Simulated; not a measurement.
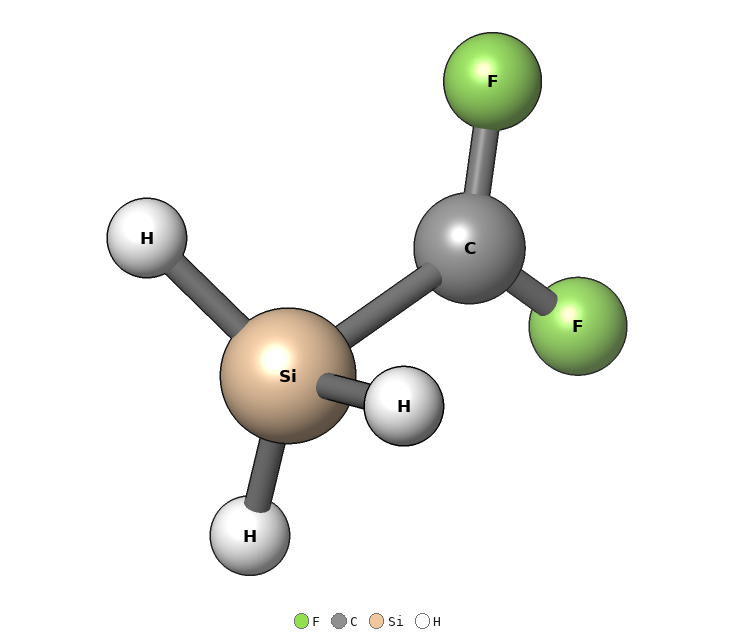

Source: calculation with the program.

A ball-and-stick model of a molecule. Every bond is drawn as one stick, whatever its order.

The species has charge +1 and is a spin singlet.

Q: Give the formula.

A: CH₃F₂Si⁺, 7 atoms: 1 carbon, 3 hydrogen, 2 fluorine and 1 silicon.

Q: How many bonds of each kind are drawn?

A: 3 Si–H, 2 C–F, 1 C–Si. Sticks follow a distance rule.

Q: How many atoms are distinct by symmetry?

A: 5: 2 F, 1 C, 1 Si, 2 H, 1 H.

Run time: the PBE0-D4/def2-TZVP run behind this (7 atoms in its input) took 64 s of wall time on 2 threads of Arm Neoverse V2. The host was shared, so the time is rough. The program was a development build.
